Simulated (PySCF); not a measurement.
SiPH5O2: stability calculation

- system: SiPH5O2, multiplicity 2
- method: revTPSS/6-31G**, ROKS (PySCF 2.14.0)

The geometry comes from this level: PBE0-D4/def2-TZVP.

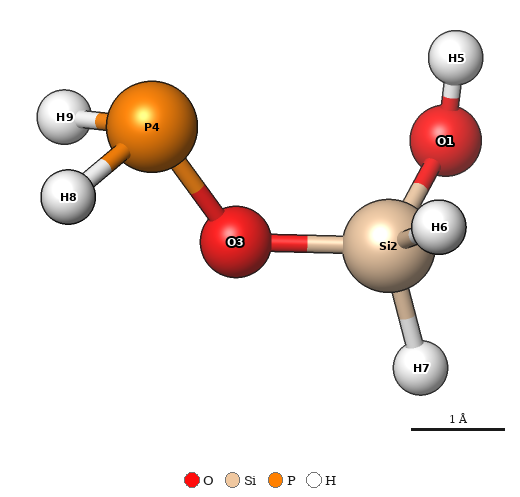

The structure (ball-and-stick view, seen at a tilt; atoms are numbered from 1 in the order of the input).

## Input (input.py)
```python
from pyscf import gto, dft

mol = gto.Mole()
mol.atom = '''
O
Si 1 1.637187
O 2 1.647601 1 112.63239
P 3 1.646087 2 125.81202 1 -64.77696
H 1 0.958039 2 118.15097 3 82.24499
H 2 1.486075 1 109.79207 5 -38.67617
H 2 1.473489 6 113.28507 3 -117.13562
H 4 1.423741 3 98.68026 2 -134.00822
H 4 1.423658 8 92.17492 3 99.1196
'''
mol.spin = 1
mol.verbose = 4
mol.symmetry = True
mol.basis = '6-31g**'
mol.max_memory = 1860
mol.build()

mf = dft.RKS(mol, xc='revtpss')
mf = mf.density_fit(auxbasis='def2-universal-jkfit')
mf.kernel()

e_final = mf.e_tot
print('E(%s) = %.9f' % ('REVTPSS', e_final))
mo_i, mo_e, stable_i, stable_e = mf.stability(internal=True, external=True, return_status=True)
print('stable: internal', stable_i, 'external', stable_e)
```

Hardware: 1 thread of Intel Xeon @ 2.70GHz, 189 GiB of memory available, shared host.

Command:
```bash
OMP_NUM_THREADS=1 python input.py
```

## The program's output
```
RuntimeError: Electron number 50 and spin 1 are not consistent
Note mol.spin = 2S = Nalpha - Nbeta, not 2S+1
```

## Outcome

| quantity | value |
| --- | --- |
| outcome | refused by the program |

## Diagnosis

Some settings of this run were drawn to be unusual or wrong (tied set to false; mult set to 2 (from 1)). The program refused the input: “RuntimeError”

Timing: the PySCF run behind this (9 atoms in its input) lasted 0.75 s of wall time on one thread of Intel Xeon at 2.7 GHz. The machine was shared, so the time is rough.
